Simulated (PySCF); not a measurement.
**C$_{4}$H$_{6}$AlF: core-level calculation**

System: C$_{4}$H$_{6}$AlF, SMILES C=C[C](=C)[AlH][F].
Method: delta-SCF UKS SCAN, pcX-2 on the ionised atom, pcseg-1 elsewhere, non-relativistic (PySCF 2.14.0).

It belongs to a series of runs on one base structure; here: no relativity. Figures and captions count atoms from 1; the log counts them from 0 in places.

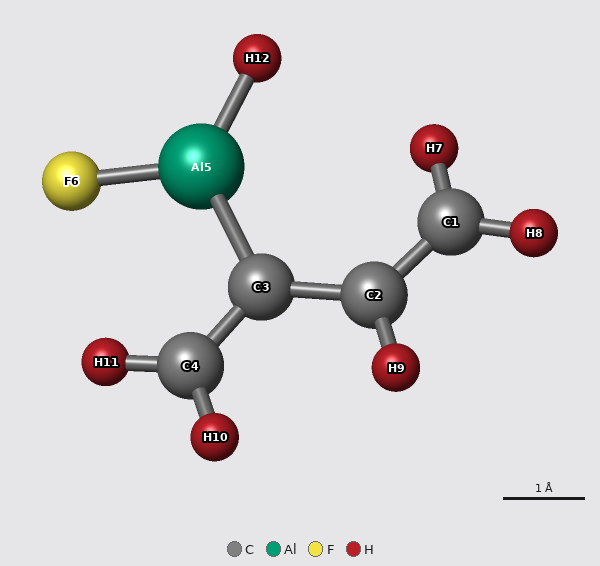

The input geometry (ball-and-stick view, seen at a tilt; atoms are numbered from 1 in the order of the input). Sticks mark near contacts.

Summary:

| quantity | value |
| --- | --- |
| outcome | converged |
| hardware | 1 CPU thread, shared host |
| wall time | 69 s |
| peak memory | 0.57 GiB |

Remarks:

The core-hole state is spin-contaminated.

Input:
```
{"job": {"kind": "xps", "x2c": false}, "charge": 0, "multiplicity": 1}
C      2.013256    -0.404628    -0.191235
C      0.780460    -0.739215    -0.598057
C     -0.459725    -0.106197    -0.144328
C     -1.652751    -0.524384    -0.622075
Al    -0.553293     1.330788     1.167641
F     -2.094536     1.910365     1.446418
H      2.181864     0.394830     0.538121
H      2.899481    -0.919324    -0.569991
H      0.672529    -1.550054    -1.332719
H     -1.728344    -1.339668    -1.355417
H     -2.597564    -0.073285    -0.301587
H      0.608707     2.004646     1.998647
```

The first line tells a small driver script what to run in PySCF; the rest is the geometry in Å.

Launch command:
```bash
OMP_NUM_THREADS=1 python <driver script> task.json out
```

Log:
```
ground state, core basis on atom 0 (C), 149 functions
  cycle   1  E = -498.06649680  |g| = 7.07e-01
  cycle   2  E = -497.84303813  |g| = 1.33e+00
  cycle   3  E = -498.16734380  |g| = 1.84e-01
  cycle   4  E = -498.17472363  |g| = 4.35e-02
  cycle   5  E = -498.17503895  |g| = 2.60e-02
  cycle   6  E = -498.17521799  |g| = 8.92e-03
  cycle   7  E = -498.17524353  |g| = 2.62e-03
  cycle   8  E = -498.17524313  |g| = 1.31e-03
  cycle   9  E = -498.17524522  |g| = 4.02e-04
  E(ground) = -498.20837602 Eh
hole in C 1s of atom 0
  cycle   1  E = -486.92738755  |g| = 1.50e+00
[... 220 cycles left out ...]
  cycle   1  E = -471.93118165  |g| = 2.57e+00
  cycle   2  E = -471.97320345  |g| = 2.07e+00
  cycle   3  E = -472.80065728  |g| = 2.48e-01
  cycle   4  E = -472.80210197  |g| = 1.66e-01
  cycle   5  E = -472.81799936  |g| = 5.91e-02
  cycle   6  E = -472.81948913  |g| = 3.47e-02
  cycle   7  E = -472.82018956  |g| = 9.47e-03
  cycle   8  E = -472.82023399  |g| = 3.82e-03
  cycle   9  E = -472.82024206  |g| = 1.17e-03
  cycle  10  E = -472.82024229  |g| = 4.17e-04
  E(ion) = -472.86343522 Eh   <S^2> = 0.7564   hole on atom = 1.000   binding energy = 690.803 eV
```

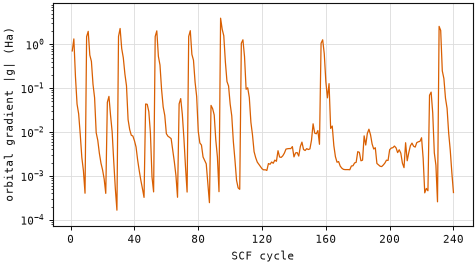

Convergence of the self-consistent field: orbital gradient |g| against the SCF cycle. All cycles printed in the log are drawn one after another.

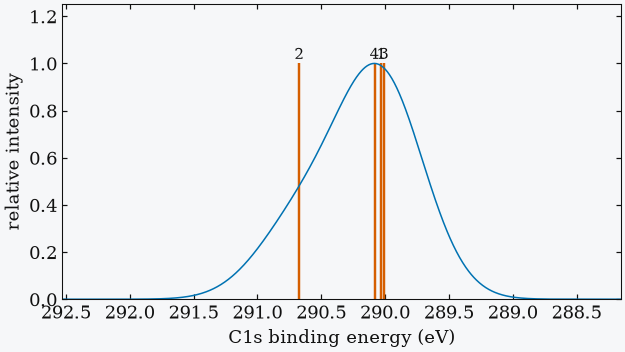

C1s binding energies by ΔSCF of the atoms computed, labelled by atom number, with a Gaussian envelope of 0.8 eV full width. They run from 290.01 eV (atom 3) to 290.67 eV (atom 2).

Hardware used: one thread of Arm Neoverse V1. The machine was shared with other jobs.
